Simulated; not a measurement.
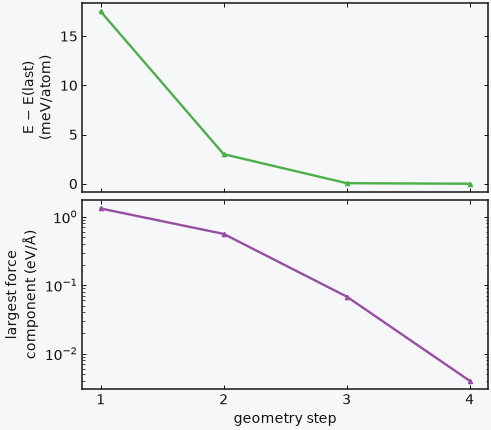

History of a geometry optimisation. Only the atoms move.

H$_{2}$S (3 atoms in the cell); the program, DFT PBEsol, scalar-relativistic, plane waves, PAW; cutoff 420 eV, 1×1×1 k-mesh, Gaussian smearing of 0.005 eV.

### How did it end, and what did it gain?

The optimisation met its thresholds at geometry 4, counting the start as the first. The energy fell by about 18 meV/atom from the first step to the last. The largest force component goes from about 1.3 eV/Å at the start to 4 × 10⁻³ eV/Å at the end.

Time and hardware: the PBEsol relaxation behind this (3 atoms in its input) took 1.7 min on one thread (processor not recorded). The program was a development build.
